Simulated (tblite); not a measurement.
# C2H6NNa (SMILES C[N](C)[Na]) at GFN1-xTB

What is the vertical ionisation energy of C2H6NNa at GFN1-xTB? 

The results are computed with tblite 0.8.0.

22 further runs of the same task are left out: 22 set aside as unsound or not needed.

## (1) The system as given

The species is C2H6NNa (10 atoms), meant as a singlet with charge 0. SMILES: `C[N](C)[Na]`. Geometry: a GFN2-xTB relaxation, a rough one for these elements and not checked as a minimum.

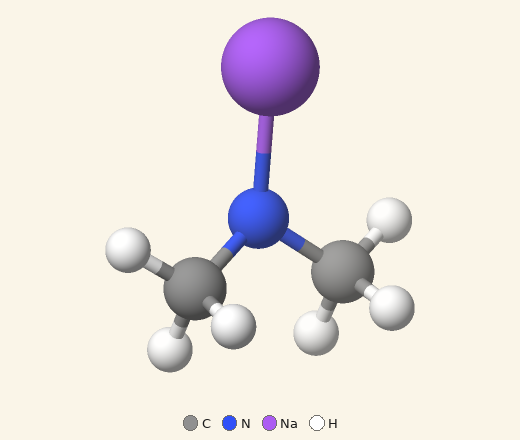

The structure, seen from a chosen angle (carbon grey, nitrogen blue, sodium purple, hydrogen white).

## (2) Energy and forces at GFN1-xTB

Contents of start.xyz:

```xyz
10

C     -0.490350     1.081820    -0.048210
N     -0.455210    -0.334500    -0.269860
C      0.677480    -0.883110     0.416390
Na    -1.190630    -1.187720    -2.029920
H     -0.526260     1.302210     1.032550
H     -1.380030     1.509890    -0.512120
H      0.397630     1.614980    -0.444790
H      0.685870    -1.969460     0.315080
H      0.632550    -0.639250     1.491120
H      1.648950    -0.494860     0.049750
```

Contents of calc.py:

```python
import json
import numpy as np
from tblite.interface import Calculator
from tblite.interface import symbols_to_numbers

symbols = list(map(str, np.loadtxt("start.xyz", skiprows=2, usecols=0, dtype=str, ndmin=1)))
numbers = np.array(symbols_to_numbers(symbols))
positions = np.loadtxt("start.xyz", skiprows=2, usecols=(1, 2, 3), ndmin=2) / 0.5291772

tb = Calculator("GFN1-xTB", numbers, positions, charge=0, uhf=0)
tb.set("accuracy", 0.1)
tb.add("spin-polarization", 1.0)
wfn = tb.singlepoint()

print(f"Total energy: {wfn.get('energy') * 627.5095:.8f} kcal/mol")
eps = np.atleast_2d(wfn.get("orbital-energies")) * 27.211386
occ = np.atleast_2d(wfn.get("orbital-occupations"))
filled = occ.sum(axis=0) if eps.shape[0] == 1 else occ[0]
homo = np.nonzero(filled > 0.5)[0].max()
print("  MO   occupation   energy/eV")
for i in range(max(0, homo - 4), min(eps.shape[1], homo + 5)):
    print(f"{i + 1:4d} {filled[i]:10.4f} {eps[0, i]:12.4f}")
mu = wfn.get("dipole") * 2.541746
print(f"|mu|: {np.linalg.norm(mu):.4f} D, components " + " ".join(f"{c:.4f}" for c in mu))
q = wfn.get("charges")
g = wfn.get("gradient")
print("atom     charge      dE/dx        dE/dy        dE/dz   (Eh/bohr)")
for i, s in enumerate(symbols):
    print(f"{s:<2}{i + 1:<3} {q[i]:9.4f} {g[i, 0]:12.7f} {g[i, 1]:12.7f} {g[i, 2]:12.7f}")
print(f"gradient norm {np.linalg.norm(g):.6f} Eh/bohr")
out = {k: np.asarray(wfn.get(k)).tolist() for k in ("energy", "gradient", "charges", "dipole", "orbital-energies", "orbital-occupations")}
out.update(symbols=symbols, positions=(positions * 0.529177210903).tolist())
json.dump(out, open("results.json", "w"))
```

The run is started by

```console
$ python calc.py
```

Standard output:

```text
------------------------------------------------------------
  cycle        total energy    energy error   density error
------------------------------------------------------------
      1     -10.76409664075  -1.0879036E+01   4.3924857E-01
      2     -10.87945892710  -1.1536229E-01   2.3307706E-01
      3     -10.87872992345   7.2900365E-04   6.8181260E-02
      4     -10.88362835796  -4.8984345E-03   5.2000076E-02
      5     -10.89168708454  -8.0587266E-03   2.4228947E-03
      6     -10.89168666509   4.1945251E-07   1.2371777E-03
      7     -10.89169123128  -4.5661973E-06   5.6332165E-04
      8     -10.89169201262  -7.8133895E-07   8.8472394E-05
      9     -10.89169204062  -2.7996213E-08   1.7759549E-05
     10     -10.89169204184  -1.2190355E-09   4.6023313E-07
------------------------------------------------------------

 total:                                   0.009 sec
Total energy: -6834.64022733 kcal/mol
  MO   occupation   energy/eV
   6     1.0000     -12.3941
   7     1.0000     -11.9080
   8     1.0000     -11.0383
   9     1.0000      -9.1371
  10     1.0000      -7.0053
  11     0.0000      -5.3821
  12     0.0000      -3.7719
  13     0.0000      -3.7238
  14     0.0000      -1.6044
|mu|: 7.4810 D, components -2.3401 -2.9224 -6.4768
atom     charge      dE/dx        dE/dy        dE/dz   (Eh/bohr)
C 1      0.0950   -0.0049495   -0.0144620   -0.0086917
N 2     -0.6923    0.0143494    0.0142655    0.0253943
C 3      0.0951   -0.0130733   -0.0005727   -0.0117864
Na4      0.6370    0.0010931    0.0001385   -0.0021416
H 5     -0.0153    0.0015053   -0.0034072   -0.0036534
H 6     -0.0244    0.0038682   -0.0022611    0.0023570
H 7     -0.0277   -0.0005408    0.0003411    0.0014218
H 8     -0.0245   -0.0003360    0.0049045    0.0006666
H 9     -0.0151   -0.0013776    0.0013440   -0.0051680
H 10    -0.0278   -0.0005388   -0.0002905    0.0016013
gradient norm 0.042340 Eh/bohr
```

Wall time 0.29 s (1 thread of Intel Xeon at 2.70GHz, shared host).

## (3) The doublet cation at the same level

Contents of geom.xyz:

```xyz
10

C     -0.490350     1.081820    -0.048210
N     -0.455210    -0.334500    -0.269860
C      0.677480    -0.883110     0.416390
Na    -1.190630    -1.187720    -2.029920
H     -0.526260     1.302210     1.032550
H     -1.380030     1.509890    -0.512120
H      0.397630     1.614980    -0.444790
H      0.685870    -1.969460     0.315080
H      0.632550    -0.639250     1.491120
H      1.648950    -0.494860     0.049750
```

Contents of xtb_job.py:

```python
"""GFN1-xTB energy and gradient with ASE"""
import json
import numpy as np
from ase.io import read
from tblite.ase import TBLite
from ase.units import Hartree
from ase.units import Debye

molecule = read("geom.xyz")
start = molecule.get_positions()

molecule.calc = TBLite(
    method="GFN1-xTB",
    charge=1,
    multiplicity=2,
    accuracy=0.1,
    spin_polarization=1.0,
)
print(f"E: {molecule.get_potential_energy() / Hartree:.6f} Eh")
print(f"Dipole: {np.linalg.norm(molecule.get_dipole_moment()) / Debye:.4f} D")
print("Charges:", np.round(molecule.get_charges(), 4))
print("Forces (eV/angstrom):")
for a, F in zip(molecule, molecule.get_forces()):
    print(f"{a.symbol:<2} {F[0]:11.6f} {F[1]:11.6f} {F[2]:11.6f}")
json.dump(dict(energy=molecule.get_potential_energy(), forces=molecule.get_forces().tolist(), dipole=molecule.get_dipole_moment().tolist(), charges=molecule.get_charges().tolist(),
               symbols=molecule.get_chemical_symbols(), start=start.tolist(), final=molecule.positions.tolist()), open("results.json", "w"))
```

The run is started by

```console
$ python xtb_job.py
```

Standard output:

```text
------------------------------------------------------------
  cycle        total energy    energy error   density error
------------------------------------------------------------
      1     -10.42624887895  -1.0541188E+01   3.9872365E-01
      2     -10.49307787097  -6.6828992E-02   2.3324166E-01
      3     -10.50247940535  -9.4015344E-03   6.0826263E-02
      4     -10.50266254489  -1.8313954E-04   1.4134282E-02
      5     -10.50301104711  -3.4850221E-04   5.8746382E-03
      6     -10.50303258813  -2.1541026E-05   2.7528473E-03
      7     -10.50303011597   2.4721671E-06   1.2169507E-03
      8     -10.50303571684  -5.6008716E-06   2.1016185E-04
      9     -10.50303564420   7.2638487E-08   1.5787262E-04
     10     -10.50303573884  -9.4640631E-08   4.1725190E-05
     11     -10.50303574485  -6.0112786E-09   1.8811270E-06
------------------------------------------------------------

 total:                                   0.010 sec
E: -10.503036 Eh
Dipole: 9.0829 D
Charges: [ 0.0568 -0.3283  0.0568  0.8455  0.0752  0.0442  0.0651  0.0443  0.0752
  0.0652]
Forces (eV/angstrom):
C    -0.191461    0.709110    0.148236
N     0.681126    0.470249    0.227257
C     0.475989   -0.432601    0.411214
Na   -0.195422   -0.187636   -0.302832
H     0.009457   -0.129657   -0.180827
H    -0.066120    0.002795   -0.060565
H    -0.169294   -0.438052    0.058719
H    -0.023443   -0.071532   -0.044413
H    -0.068226    0.007439   -0.193219
H    -0.452608    0.069886   -0.063569
```

Wall time 1.4 s (1 thread of Intel Xeon at 2.70GHz, shared host).

## (4) Results

Level: GFN1-xTB.

```
                                          quantity         value
                     singlet C2H6NNa: total energy  -10.89169 Eh
                    singlet C2H6NNa: dipole moment        7.48 D
                      singlet C2H6NNa: HOMO energy      -7.01 eV
                      singlet C2H6NNa: LUMO energy      -5.38 eV
                    singlet C2H6NNa: HOMO–LUMO gap       1.62 eV
         singlet C2H6NNa: largest force on an atom    1.670 eV/Å
                      doublet cation: total energy  -10.50304 Eh
          doublet cation: largest force on an atom    0.858 eV/Å
vertical ionisation energy (to the doublet cation)     10.576 eV
```

**Reading.** Removing an electron at fixed nuclei costs 10.58 eV (1020 kJ/mol). The largest force (singlet C2H6NNa) is 1.67 eV/Å: the shape isn't a stationary point for this species at this level. No empirical shift is applied, and without it xTB methods put this difference several eV too high. Mulliken charges (singlet C2H6NNa) run from -0.69 on N2 to +0.64 on Na4. Mulliken charges (doublet cation) run from -0.33 on N2 to +0.85 on Na4.
